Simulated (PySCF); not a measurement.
**C2H7AlO (SMILES [CH3][Al]([CH3])[OH]): levels of theory compared**

We compute a comparison of 6 runs (M06-2X/cc-pVDZ, M06-L/cc-pVDZ, PBE/cc-pVDZ, PBE0/cc-pVDZ, SVWN5/cc-pVDZ, CCSD(T)/cc-pVDZ) of C2H7AlO. The job is set up through a Python script.

The results are computed with PySCF 2.14.0.

1 further run of the same task is left out (set aside as unsound or not needed).

## (1) The molecule

C2H7AlO: 11 atoms, total charge 0, spin state singlet. As SMILES, `[CH3][Al]([CH3])[OH]`. Geometry: relaxed at PBE0-D4/def2-TZVP.

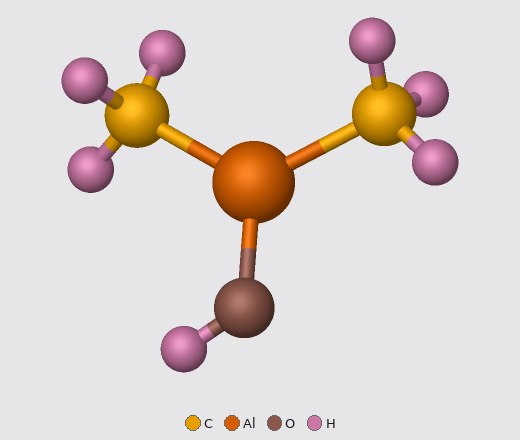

Viewed from a chosen angle; carbon amber, aluminium orange, oxygen brown, hydrogen pink.

## (2) A single-point energy at M06-2X/cc-pVDZ (run 1)

File geometry.xyz:

```xyz
11

C     -0.015900     1.513700    -1.055700
Al    -0.229400    -0.242300    -0.246600
C      0.537500    -0.754200     1.475800
O     -1.135900    -1.369900    -1.148400
H      1.037800     1.807200    -1.105000
H     -0.523000     2.283700    -0.464200
H     -0.425500     1.548200    -2.067700
H      1.530400    -1.197100     1.337200
H     -0.068800    -1.495100     2.004500
H      0.667000     0.108000     2.136200
H     -1.308600    -2.259500    -0.845500
```

File calc.py:

```python
from pyscf import gto, dft

mol = gto.Mole()
mol.atom = 'geometry.xyz'
mol.basis = 'cc-pvdz'
mol.charge = 0
mol.verbose = 4
mol.spin = 0
mol.max_memory = 1860
mol.build()

mf = dft.RKS(mol, xc='m06-2x')
mf.grids.level = 5
mf.conv_tol = 1e-10
mf.kernel()
if not mf.converged:
    mf = mf.newton().run(mf.mo_coeff, mf.mo_occ)

etot = mf.e_tot
print('Final energy', etot)
```

The run is started by

```console
$ OMP_NUM_THREADS=1 python calc.py
```

Log:

```text
PySCF version 2.14.0

[... 82 lines left out ...]
converged SCF energy = -398.051482893163
Final energy -398.0514828931632
```

It took 90 s on 1 thread of Intel Xeon at 2.50GHz (Skylake/Cascade Lake), shared host; peak memory 0.53 GiB.

## (3) A single-point energy at M06-L/cc-pVDZ (run 2)

File start.xyz:

```xyz
11
C2H7AlO
C     -0.015900     1.513700    -1.055700
Al    -0.229400    -0.242300    -0.246600
C      0.537500    -0.754200     1.475800
O     -1.135900    -1.369900    -1.148400
H      1.037800     1.807200    -1.105000
H     -0.523000     2.283700    -0.464200
H     -0.425500     1.548200    -2.067700
H      1.530400    -1.197100     1.337200
H     -0.068800    -1.495100     2.004500
H      0.667000     0.108000     2.136200
H     -1.308600    -2.259500    -0.845500
```

File job.py:

```python
from pyscf import gto, dft

molecule = gto.M(
    atom='start.xyz',
    charge=0,
    basis='cc-pvdz',
    max_memory=1860,
    verbose=3,
)

mf = dft.RKS(molecule, xc='m06-l')
mf.conv_tol = 1e-10
mf.grids.level = 5
mf.kernel()
if not mf.converged:
    mf = mf.newton().run(mf.mo_coeff, mf.mo_occ)

etot = mf.e_tot
print('E = %.10f Eh' % etot)
```

The run is started by

```console
$ OMP_NUM_THREADS=1 python job.py
```

Log:

```text
converged SCF energy = -398.120841141293
E = -398.1208411413 Eh
```

Wall time 88 s (1 thread of Intel Xeon at 2.50GHz (Skylake/Cascade Lake), shared host); peak memory 0.53 GiB.

Runs 3 to 4 aren't shown in full; the table further down has their settings and results.

## (4) The energy at SVWN5/cc-pVDZ (run 5)

File job.py:

```python
# [CH3][Al]([CH3])[OH]
from pyscf import gto, dft

molecule = gto.M(
    atom='''
C     -0.015900     1.513700    -1.055700
Al    -0.229400    -0.242300    -0.246600
C      0.537500    -0.754200     1.475800
O     -1.135900    -1.369900    -1.148400
H      1.037800     1.807200    -1.105000
H     -0.523000     2.283700    -0.464200
H     -0.425500     1.548200    -2.067700
H      1.530400    -1.197100     1.337200
H     -0.068800    -1.495100     2.004500
H      0.667000     0.108000     2.136200
H     -1.308600    -2.259500    -0.845500
''',
    basis='cc-pvdz',
    verbose=3,
    spin=0,
    max_memory=1860,
)

calc0 = dft.RKS(molecule, xc='svwn')
calc0.grids.level = 5
calc0.conv_tol = 1e-10
calc0.kernel()
if not calc0.converged:
    calc0 = calc0.newton().run(calc0.mo_coeff, calc0.mo_occ)

etot = calc0.e_tot
print('E(%s) = %.9f' % ('SVWN5', etot))
```

The run is started by

```console
$ OMP_NUM_THREADS=1 python job.py
```

Log:

```text
converged SCF energy = -395.765191689793
E(SVWN5) = -395.765191690
```

Run time: 38 s. Hardware: 1 thread of Intel Xeon at 2.50GHz (Skylake/Cascade Lake), shared host; peak memory 0.33 GiB.

## (5) A single-point energy at CCSD(T)/cc-pVDZ (run 6)

File job.py:

```python
# [CH3][Al]([CH3])[OH]
from pyscf import gto, scf, cc

mol = gto.M(
    atom=[
    ('C', (-0.015900, 1.513700, -1.055700)),
    ('Al', (-0.229400, -0.242300, -0.246600)),
    ('C', (0.537500, -0.754200, 1.475800)),
    ('O', (-1.135900, -1.369900, -1.148400)),
    ('H', (1.037800, 1.807200, -1.105000)),
    ('H', (-0.523000, 2.283700, -0.464200)),
    ('H', (-0.425500, 1.548200, -2.067700)),
    ('H', (1.530400, -1.197100, 1.337200)),
    ('H', (-0.068800, -1.495100, 2.004500)),
    ('H', (0.667000, 0.108000, 2.136200)),
    ('H', (-1.308600, -2.259500, -0.845500)),
],
    max_memory=1860,
    basis='cc-pvdz',
    verbose=4,
)

mf = scf.RHF(mol)
mf.conv_tol = 1e-10
mf.kernel()
if not mf.converged:
    mf = mf.newton().run(mf.mo_coeff, mf.mo_occ)

mycc = cc.CCSD(mf, frozen=8)
mycc.kernel()
e_t = mycc.ccsd_t()
e_final = mycc.e_tot + e_t
print(f'total energy: {e_final:.8f} hartree')
```

The run is started by

```console
$ OMP_NUM_THREADS=1 python job.py
```

Log:

```text
PySCF version 2.14.0

[... 65 lines left out ...]
converged SCF energy = -396.662804815722
[... 12 lines left out ...]
Init t2, MP2 energy = -397.212057172101  E_corr(MP2) -0.54925235637876
[... 11 lines left out ...]
CCSD converged
[... 2 lines left out ...]
total energy: -397.27138240 hartree
```

Run time: 58 s. Hardware: 1 thread of Intel Xeon at 2.50GHz (Skylake/Cascade Lake), shared host; peak memory 0.55 GiB.

## (6) Overview of the runs

| run | level | integration grid | frozen core orbitals | energy (Eh) | dipole moment (D) of the reference | HOMO energy (eV) | LUMO energy (eV) | wall time |
| --- | --- | --- | --- | --- | --- | --- | --- | --- |
| 1 | M06-2X/cc-pVDZ | 5 | – | -398.051483 | 1.36 | -8.67 | 0.76 | 90 s |
| 2 | M06-L/cc-pVDZ | 5 | – | -398.120841 | 1.30 | -6.39 | -0.05 | 88 s |
| 3 | PBE/cc-pVDZ | 5 | – | -397.798983 | 1.25 | -6.16 | -0.59 | 60 s |
| 4 | PBE0/cc-pVDZ | 5 | – | -397.846519 | 1.34 | -7.51 | 0.18 | 51 s |
| 5 | SVWN5/cc-pVDZ | 5 | – | -395.765192 | 1.30 | -6.25 | -0.77 | 38 s |
| 6 | CCSD(T)/cc-pVDZ | – | 8 | -397.271382 | 1.51 | -10.66 | 2.89 | 58 s |

## (7) Summary of results

| quantity | value |
| --- | --- |
| run 6: total energy | -397.27138 Eh |
| run 6: dipole moment (Hartree–Fock density) | 1.51 D |
| run 6: HOMO energy (Hartree–Fock orbitals) | -10.66 eV |
| run 6: LUMO energy (Hartree–Fock orbitals) | 2.89 eV |
| run 6: HOMO–LUMO gap (Hartree–Fock orbitals) | 13.55 eV |
| run 6: correlation energy (8 core orbitals frozen) | -608.6 mEh |
| run 6: (T) correction | -14.51 mEh |
| run 6: T1 diagnostic | 0.012 |

In words: Over runs 1, 2, 3, 4, 5 the dipole moment (its size) runs from 1.25 D (PBE/cc-pVDZ) to 1.36 D (M06-2X/cc-pVDZ). Over runs 1, 2, 3, 4, 5 the HOMO–LUMO gap runs from 5.49 eV (SVWN5/cc-pVDZ) to 9.43 eV (M06-2X/cc-pVDZ). Totals of different functionals can't be ranked against each other. All runs together took 6.4 min, the longest 90 s.
